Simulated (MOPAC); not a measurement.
## Geometry relaxation of AlH2Cl3O (charge +1) (part 1 of 2)

System: AlH2Cl3O, charge +1, multiplicity 2.
Method: MNDO, unrestricted (MOPAC 23.2.5).

The geometry was optimised with MNDO.

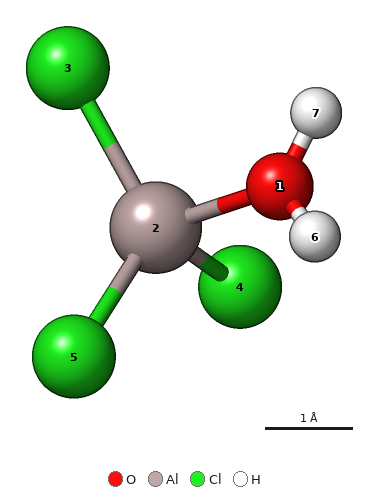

Figure 1. The input geometry (ball-and-stick view, seen at a tilt; atoms are numbered from 1 in the order of the input). Sticks mark near contacts.

Input file (run.mop):
```
GNORM=0.05 CYCLES=300 DISP CHARGE=1 MNDO AUX(PRECISION=6) THREADS=1


O     -0.679607 1     0.506918 1     0.752811 1
Al     0.342449 1    -0.461782 1    -0.474610 1
Cl     2.161941 1    -0.680733 1     0.571784 1
Cl    -0.786409 1    -2.228172 1    -0.713439 1
Cl     0.353795 1     0.844941 1    -2.131719 1
H     -1.343885 1     1.139963 1     0.516732 1
H     -0.605369 1     0.426802 1     1.693956 1
```

Run on 1 thread of Intel Xeon (Granite Rapids), 192 GiB of memory available, shared host.

Launch command:
```bash
mopac run.mop
```

Output:
```
MOPAC v23.2.5
MNDO CALCULATION RESULTS

 *  MNDO       - The MNDO Hamiltonian to be used
 *
 *
 *
 *                 CHARGE ON SYSTEM = +1
 *
 *
 *
 *  THREADS=1  - MULTI-THREADING NOT USED
 *  CYCLES=    - DO A MAXIMUM OF 300 STEPS
 *  GNORM      - EXIT WHEN GRADIENT NORM DROPS BELOW 0.050
 *  AUX        - OUTPUT AUXILIARY INFORMATION
 *  DISP       - PRINT DISPERSION AND HYDROGEN BOND ENERGIES
GNORM=0.05 CYCLES=300 DISP CHARGE=1 MNDO AUX(PRECISION=6) THREADS=1

   ATOM   CHEMICAL          X               Y               Z
  NUMBER   SYMBOL      (ANGSTROMS)     (ANGSTROMS)     (ANGSTROMS)

     1       O         -0.67960700  *   0.50691800  *   0.75281100  *
     2      Al          0.34244900  *  -0.46178200  *  -0.47461000  *
     3      Cl          2.16194100  *  -0.68073300  *   0.57178400  *
     4      Cl         -0.78640900  *  -2.22817200  *  -0.71343900  *
     5      Cl          0.35379500  *   0.84494100  *  -2.13171900  *
     6       H         -1.34388500  *   1.13996300  *   0.51673200  *
     7       H         -0.60536900  *   0.42680200  *   1.69395600  *

          CARTESIAN COORDINATES

    NO.       ATOM           X           Y           Z

     1         O         -0.6796      0.5069      0.7528
     2        Al          0.3424     -0.4618     -0.4746
     3        Cl          2.1619     -0.6807      0.5718
     4        Cl         -0.7864     -2.2282     -0.7134
     5        Cl          0.3538      0.8449     -2.1317
     6         H         -1.3439      1.1400      0.5167
     7         H         -0.6054      0.4268      1.6940

           Empirical Formula: H2 O Al Cl3  =     7 atoms

      MOLECULAR POINT GROUP   :   Cs

          UHF CALCULATION, NO. OF ALPHA ELECTRONS =   16
                           NO. OF BETA  ELECTRONS =   15

          Geometry optimization using EF

          DIAGONAL MATRIX USED AS START HESSIAN
```

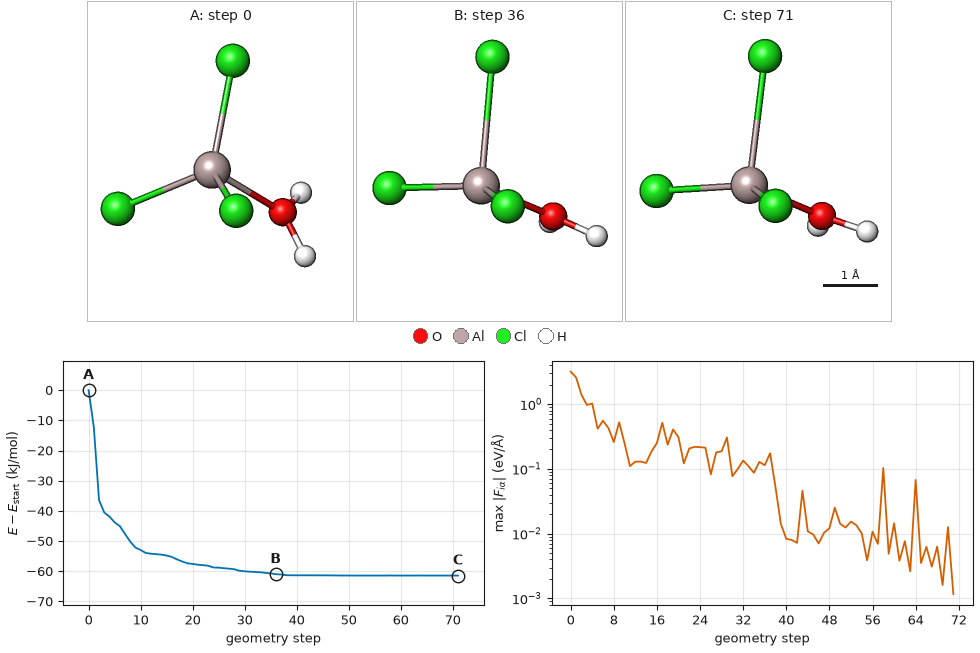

Figure 2. Frames of the relaxation (ball-and-stick view, seen at a tilt) above the curves, on which the letters mark them (steps are counted from 0).

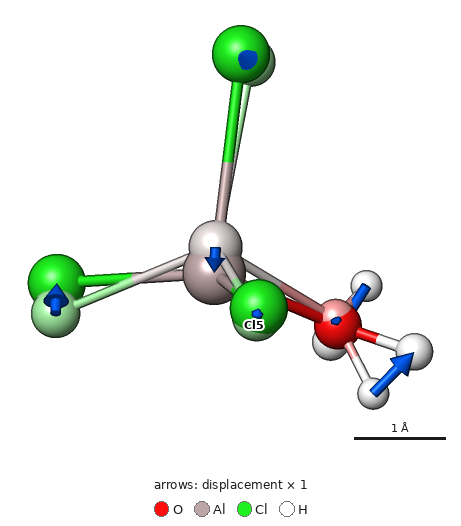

Figure 3. Start (faint) and end (solid) with the displacements as blue arrows, at true length (ball-and-stick view, seen at a tilt). The two geometries are laid on each other by the best rigid fit. The largest move after the best rigid fit is that of H7, 0.75 Å. Largest moves by element: H 0.75 Å, Cl 0.40 Å, Al 0.29 Å, O 0.08 Å. Among the contacts that change: Al2–Cl3 2.110 → 2.444 Å, Al2–Cl4 2.110 → 2.058 Å, O1–Al2 1.868 → 1.825 Å, O1–H6 0.947 → 0.954 Å. Among the angles that change: Cl4–Al2–Cl5 115.6° → 134.2°, Cl3–Al2–Cl5 116.7° → 99.2°, Cl3–Al2–Cl4 115.5° → 98.9°. The energy falls by 61.4 kJ/mol in 71 geometry steps. The largest force component goes from 3.2 to 0.0012 eV/Å. (Atoms are counted from 1 in the order of the input.)

```
 CYCLE:     1 TIME:   0.008 TIME LEFT:  2.00D  GRAD.:   102.477 HEAT:  46.67904
 CYCLE:     2 TIME:   0.000 TIME LEFT:  2.00D  GRAD.:   109.814 HEAT:  43.73525
 CYCLE:     3 TIME:   0.000 TIME LEFT:  2.00D  GRAD.:    47.001 HEAT:  37.97272
 CYCLE:     4 TIME:   0.000 TIME LEFT:  2.00D  GRAD.:    40.357 HEAT:  36.99481
 CYCLE:     5 TIME:   0.004 TIME LEFT:  2.00D  GRAD.:    36.374 HEAT:  36.67174
 CYCLE:     6 TIME:   0.000 TIME LEFT:  2.00D  GRAD.:    20.318 HEAT:  36.21334
 CYCLE:     7 TIME:   0.000 TIME LEFT:  2.00D  GRAD.:    27.350 HEAT:  35.91370
 CYCLE:     8 TIME:   0.000 TIME LEFT:  2.00D  GRAD.:    17.560 HEAT:  35.29209
 CYCLE:     9 TIME:   0.004 TIME LEFT:  2.00D  GRAD.:    11.669 HEAT:  34.68446
 CYCLE:    10 TIME:   0.000 TIME LEFT:  2.00D  GRAD.:    19.178 HEAT:  34.22159
 CYCLE:    11 TIME:   0.000 TIME LEFT:  2.00D  GRAD.:    10.526 HEAT:  34.02000
 CYCLE:    12 TIME:   0.000 TIME LEFT:  2.00D  GRAD.:     6.418 HEAT:  33.78360
 CYCLE:    13 TIME:   0.000 TIME LEFT:  2.00D  GRAD.:     5.320 HEAT:  33.72993
 CYCLE:    14 TIME:   0.004 TIME LEFT:  2.00D  GRAD.:     4.376 HEAT:  33.69115
 CYCLE:    15 TIME:   0.000 TIME LEFT:  2.00D  GRAD.:     4.976 HEAT:  33.65784
 CYCLE:    16 TIME:   0.000 TIME LEFT:  2.00D  GRAD.:     7.070 HEAT:  33.58491
 CYCLE:    17 TIME:   0.000 TIME LEFT:  2.00D  GRAD.:     9.646 HEAT:  33.47349
 CYCLE:    18 TIME:   0.000 TIME LEFT:  2.00D  GRAD.:    17.554 HEAT:  33.27671
 CYCLE:    19 TIME:   0.004 TIME LEFT:  2.00D  GRAD.:     8.955 HEAT:  33.11081
 CYCLE:    20 TIME:   0.000 TIME LEFT:  2.00D  GRAD.:    14.859 HEAT:  32.97266
 CYCLE:    21 TIME:   0.000 TIME LEFT:  2.00D  GRAD.:    11.365 HEAT:  32.91781
 CYCLE:    22 TIME:   0.000 TIME LEFT:  2.00D  GRAD.:     5.631 HEAT:  32.86056
 CYCLE:    23 TIME:   0.000 TIME LEFT:  2.00D  GRAD.:     7.689 HEAT:  32.82198
 CYCLE:    24 TIME:   0.004 TIME LEFT:  2.00D  GRAD.:     8.142 HEAT:  32.77663
 CYCLE:    25 TIME:   0.000 TIME LEFT:  2.00D  GRAD.:     9.970 HEAT:  32.63580
 CYCLE:    26 TIME:   0.000 TIME LEFT:  2.00D  GRAD.:     9.508 HEAT:  32.62592
 CYCLE:    27 TIME:   0.004 TIME LEFT:  2.00D  GRAD.:     3.684 HEAT:  32.58024
 CYCLE:    28 TIME:   0.000 TIME LEFT:  2.00D  GRAD.:     7.374 HEAT:  32.54514
 CYCLE:    29 TIME:   0.000 TIME LEFT:  2.00D  GRAD.:     7.774 HEAT:  32.50093
 CYCLE:    30 TIME:   0.004 TIME LEFT:  2.00D  GRAD.:    11.161 HEAT:  32.37820
 CYCLE:    31 TIME:   0.000 TIME LEFT:  2.00D  GRAD.:     4.208 HEAT:  32.33842
 CYCLE:    32 TIME:   0.000 TIME LEFT:  2.00D  GRAD.:     4.688 HEAT:  32.30618
 CYCLE:    33 TIME:   0.000 TIME LEFT:  2.00D  GRAD.:     5.466 HEAT:  32.28136
 CYCLE:    34 TIME:   0.000 TIME LEFT:  2.00D  GRAD.:     5.562 HEAT:  32.25985
 CYCLE:    35 TIME:   0.004 TIME LEFT:  2.00D  GRAD.:     4.651 HEAT:  32.21473
 CYCLE:    36 TIME:   0.000 TIME LEFT:  2.00D  GRAD.:     6.192 HEAT:  32.16569
 CYCLE:    37 TIME:   0.004 TIME LEFT:  2.00D  GRAD.:     5.322 HEAT:  32.10923
 CYCLE:    38 TIME:   0.000 TIME LEFT:  2.00D  GRAD.:     8.590 HEAT:  32.08336
 CYCLE:    39 TIME:   0.000 TIME LEFT:  2.00D  GRAD.:     2.351 HEAT:  32.02820
 CYCLE:    40 TIME:   0.004 TIME LEFT:  2.00D  GRAD.:     0.563 HEAT:  32.02122
 CYCLE:    41 TIME:   0.000 TIME LEFT:  2.00D  GRAD.:     0.437 HEAT:  32.01995
 CYCLE:    42 TIME:   0.000 TIME LEFT:  2.00D  GRAD.:     0.351 HEAT:  32.01973
 CYCLE:    43 TIME:   0.000 TIME LEFT:  2.00D  GRAD.:     0.357 HEAT:  32.01921
 CYCLE:    44 TIME:   0.004 TIME LEFT:  2.00D  GRAD.:     1.922 HEAT:  32.01956
 CYCLE:    45 TIME:   0.000 TIME LEFT:  2.00D  GRAD.:     0.588 HEAT:  32.01738
 CYCLE:    46 TIME:   0.004 TIME LEFT:  2.00D  GRAD.:     0.477 HEAT:  32.01691
 CYCLE:    47 TIME:   0.000 TIME LEFT:  2.00D  GRAD.:     0.424 HEAT:  32.01462
 CYCLE:    48 TIME:   0.000 TIME LEFT:  2.00D  GRAD.:     0.531 HEAT:  32.01005
 CYCLE:    49 TIME:   0.004 TIME LEFT:  2.00D  GRAD.:     0.577 HEAT:  32.00615
 CYCLE:    50 TIME:   0.004 TIME LEFT:  2.00D  GRAD.:     1.233 HEAT:  32.00215
 CYCLE:    51 TIME:   0.000 TIME LEFT:  2.00D  GRAD.:     0.599 HEAT:  32.00165
 CYCLE:    52 TIME:   0.004 TIME LEFT:  2.00D  GRAD.:     0.525 HEAT:  32.00024
 CYCLE:    53 TIME:   0.000 TIME LEFT:  2.00D  GRAD.:     0.590 HEAT:  32.00010
 CYCLE:    54 TIME:   0.000 TIME LEFT:  2.00D  GRAD.:     0.462 HEAT:  31.99993
 CYCLE:    55 TIME:   0.000 TIME LEFT:  2.00D  GRAD.:     0.348 HEAT:  31.99986
 CYCLE:    56 TIME:   0.004 TIME LEFT:  2.00D  GRAD.:     0.145 HEAT:  31.99979
 CYCLE:    57 TIME:   0.000 TIME LEFT:  2.00D  GRAD.:     0.398 HEAT:  31.99980
 CYCLE:    58 TIME:   0.000 TIME LEFT:  2.00D  GRAD.:     0.269 HEAT:  31.99974
 CYCLE:    59 TIME:   0.000 TIME LEFT:  2.00D  GRAD.:     3.416 HEAT:  32.00613
 CYCLE:    60 TIME:   0.000 TIME LEFT:  2.00D  GRAD.:     0.237 HEAT:  31.99994
 CYCLE:    61 TIME:   0.004 TIME LEFT:  2.00D  GRAD.:     0.518 HEAT:  31.99983
 CYCLE:    62 TIME:   0.000 TIME LEFT:  2.00D  GRAD.:     0.129 HEAT:  31.99958
 CYCLE:    63 TIME:   0.000 TIME LEFT:  2.00D  GRAD.:     0.294 HEAT:  31.99957
 CYCLE:    64 TIME:   0.000 TIME LEFT:  2.00D  GRAD.:     0.103 HEAT:  31.99951
 CYCLE:    65 TIME:   0.004 TIME LEFT:  2.00D  GRAD.:     2.482 HEAT:  32.00320
 CYCLE:    66 TIME:   0.000 TIME LEFT:  2.00D  GRAD.:     0.125 HEAT:  31.99949
 CYCLE:    67 TIME:   0.000 TIME LEFT:  2.00D  GRAD.:     0.216 HEAT:  31.99949
 CYCLE:    68 TIME:   0.000 TIME LEFT:  2.00D  GRAD.:     0.103 HEAT:  31.99947
 CYCLE:    69 TIME:   0.000 TIME LEFT:  2.00D  GRAD.:     0.217 HEAT:  31.99948
 CYCLE:    70 TIME:   0.004 TIME LEFT:  2.00D  GRAD.:     0.056 HEAT:  31.99945
 CYCLE:    71 TIME:   0.000 TIME LEFT:  2.00D  GRAD.:     0.414 HEAT:  31.99956
 CYCLE:    72 TIME:   0.000 TIME LEFT:  2.00D  GRAD.:     0.039 HEAT:  31.99945

     GRADIENT =  0.03895 IS LESS THAN CUTOFF =  0.05000

 -------------------------------------------------------------------------------
 GNORM=0.05 CYCLES=300 DISP CHARGE=1 MNDO AUX(PRECISION=6) THREADS=1

     GEOMETRY OPTIMISED USING EIGENVECTOR FOLLOWING (EF).
     SCF FIELD WAS ACHIEVED

                              MNDO CALCULATION

          FINAL HEAT OF FORMATION =         31.99945 KCAL/MOL =     133.88568 KJ/MOL

          TOTAL ENERGY            =     -33632.66355 KCAL/MOL = ELECTRONIC ENERGY + CORE-CORE REPULSION
          ENERGY OF ATOMS         =      33664.66300 KCAL/MOL
                              SUM =         31.99945 KCAL/MOL
          DISPERSION ENERGY       =          0.00000 KCAL/MOL
                              SUM =         31.99945 KCAL/MOL = FINAL HEAT OF FORMATION

          TOTAL ENERGY            =      -1458.45033 EV
          ELECTRONIC ENERGY       =      -3390.73492 EV
          CORE-CORE REPULSION     =       1932.28459 EV
          COSMO AREA              =        144.89 SQUARE ANGSTROMS
          COSMO VOLUME            =        139.10 CUBIC ANGSTROMS

          GRADIENT NORM           =          0.03895          =       0.01472 PER ATOM
          IONIZATION POTENTIAL    =         17.138577 EV
          ALPHA SOMO LUMO (EV)    =        -17.139 -6.577
          BETA  SOMO LUMO (EV)    =        -17.139 -9.657
          NO. OF ALPHA ELECTRONS  =         16
          NO. OF BETA  ELECTRONS  =         15
          MOLECULAR WEIGHT        =        151.3557         POINT GROUP:  Cs

          MOLECULAR DIMENSIONS (Angstroms)

            Atom       Atom       Distance
            H     6   Cl     4     4.04814
            H     7   Cl     5     4.01583
           Cl     5   Cl     3     2.82374

          SCF CALCULATIONS        =         79

          WALL-CLOCK TIME         =      0.082 SECONDS
          COMPUTATION TIME        =      0.079 SECONDS

   ATOM   CHEMICAL          X               Y               Z
  NUMBER   SYMBOL      (ANGSTROMS)     (ANGSTROMS)     (ANGSTROMS)

     1       O         -0.82560327  *   0.54715039  *   0.74267109  *
     2      Al          0.03715806  *  -0.39223493  *  -0.56214406  *
     3      Cl          2.25572527  *  -0.74957341  *   0.39871684  *
     4      Cl         -0.64666372  *  -2.33297074  *  -0.51436397  *
     5      Cl          0.53950603  *   0.91609012  *  -2.06930165  *
     6       H         -0.88972903  *   1.49809199  *   0.77066970  *
     7       H         -1.38473289  *   0.15639746  *   1.40887948  *

                             CARTESIAN COORDINATES

   1    O       -0.825603272     0.547150390     0.742671093
   2   Al        0.037158061    -0.392234931    -0.562144056
   3   Cl        2.255725266    -0.749573407     0.398716843
   4   Cl       -0.646663715    -2.332970737    -0.514363967
   5   Cl        0.539506033     0.916090119    -2.069301648
   6    H       -0.889729028     1.498091987     0.770669701
   7    H       -1.384732886     0.156397462     1.408879483

           Empirical Formula: H2 O Al Cl3  =     7 atoms

      MOLECULAR POINT GROUP   :   Cs

          ALPHA EIGENVALUES
 -49.26356 -33.33191 -29.63072 -29.53694 -27.40413 -25.49567 -21.79997 -21.23362
 -21.07076 -19.73875 -19.37407 -19.27194 -17.55874 -17.41018 -17.20302 -17.13858
  -6.57658  -4.92465  -3.97774  -3.84054  -1.71309  -0.79209

           BETA EIGENVALUES
 -49.26619 -30.92959 -29.61238 -29.51311 -27.40410 -25.48931 -21.52155 -21.19978
 -19.44689 -19.30042 -18.90232 -17.52962 -17.27707 -17.21420 -17.13880  -9.65705
  -6.51975  -4.89229  -3.98097  -3.81079  -1.71459  -0.79249

              NET ATOMIC CHARGES AND DIPOLE CONTRIBUTIONS

  ATOM NO.   TYPE          CHARGE      No. of ELECS.   s-Pop       p-Pop
    1          O          -0.256054        6.2561     1.67503     4.58102
    2         Al           0.977914        2.0221     0.78307     1.23901
    3         Cl           0.198020        6.8020     1.99510     4.80688
    4         Cl          -0.260113        7.2601     1.98263     5.27749
    5         Cl          -0.259971        7.2600     1.98261     5.27736
    6          H           0.300091        0.6999     0.69991
    7          H           0.300114        0.6999     0.69989
 DIPOLE           X         Y         Z       TOTAL
 POINT-CHG.    -1.766     3.370     5.686     6.842
 HYBRID        -0.385     0.569     0.895     1.128
 SUM           -2.151     3.939     6.581     7.966

          ATOMIC ORBITAL ELECTRON POPULATIONS

     Atom    s        px        py        pz
    1  O   1.67503   1.72129   1.26974   1.58999
    2 Al   0.78307   0.33646   0.50997   0.39258
    3 Cl   1.99510   1.73677   1.26031   1.80980
    4 Cl   1.98263   1.87404   1.45077   1.95268
    5 Cl   1.98261   1.90974   1.72133   1.64629
    6  H   0.69991
    7  H   0.69989

                    (SZ)    =    0.500000
                    (S**2)  =    0.750914

          ATOMIC ORBITAL SPIN POPULATIONS

    Atom   Total    s     px     py     pz
         Atomic
    1  O -0.0009 -0.000 -0.001 -0.000 -0.000
    2 Al -0.0178 -0.004 -0.008 -0.003 -0.003
    3 Cl  1.0041  0.001  0.112  0.731  0.160
    4 Cl  0.0076 -0.000  0.003  0.004  0.000
    5 Cl  0.0070 -0.000 -0.000  0.002  0.005
    6  H -0.0001 -0.000
    7  H -0.0001 -0.000

 *                    *
 * JOB ENDED NORMALLY *
 *                    *

 TOTAL JOB TIME:             0.09 SECONDS

 == MOPAC DONE ==
```

Trajectory as extended XYZ (Å, eV, eV/Å), 30 of the 72 frames kept, from step=0 to step=71:
```
7
Properties=species:S:1:pos:R:3:forces:R:3 step=0 energy=2.02420
O    -0.6796    0.5069    0.7528    0.6434  -0.2638  -0.0166
Al    0.3424   -0.4618   -0.4746   -3.1895   0.5364  -1.6499
Cl    2.1619   -0.6807    0.5718    1.9827  -0.3804   0.8756
Cl   -0.7864   -2.2282   -0.7134    0.6412   0.2792   0.2353
Cl    0.3538    0.8449   -2.1317    0.3671  -0.3467   0.5159
H    -1.3439    1.1400    0.5167   -0.2321   0.1553  -0.1360
H    -0.6054    0.4268    1.6940   -0.2127   0.0201   0.1757
7
Properties=species:S:1:pos:R:3:forces:R:3 step=2 energy=1.64665
O    -0.6614    0.4942    0.7513   -0.0729   0.2264   0.2526
Al    0.1953   -0.4608   -0.5742   -0.0442   1.4043  -0.3204
Cl    2.2472   -0.7160    0.6549    0.0822  -0.0889  -0.1798
Cl   -0.7577   -2.2219   -0.6788   -0.2366  -1.1267   0.0265
Cl    0.3569    0.8854   -2.1665    0.2498  -0.3433   0.4688
H    -1.3416    1.1239    0.5406   -0.1271   0.1773  -0.2273
H    -0.6134    0.4205    1.6989    0.1487  -0.2491  -0.0204
7
Properties=species:S:1:pos:R:3:forces:R:3 step=5 energy=1.57036
O    -0.6635    0.5141    0.7567   -0.3923   0.4190  -0.0523
Al    0.1683   -0.4236   -0.5771   -0.2669   0.0543  -0.0600
Cl    2.2491   -0.7238    0.6404    0.0064  -0.0685  -0.2049
Cl   -0.7506   -2.2597   -0.6747    0.1973  -0.1769   0.0931
Cl    0.3747    0.8846   -2.1547    0.2426  -0.0215   0.0804
H    -1.3532    1.1426    0.5237    0.2678  -0.1644   0.2466
H    -0.6122    0.4049    1.7015   -0.0549  -0.0421  -0.1030
```
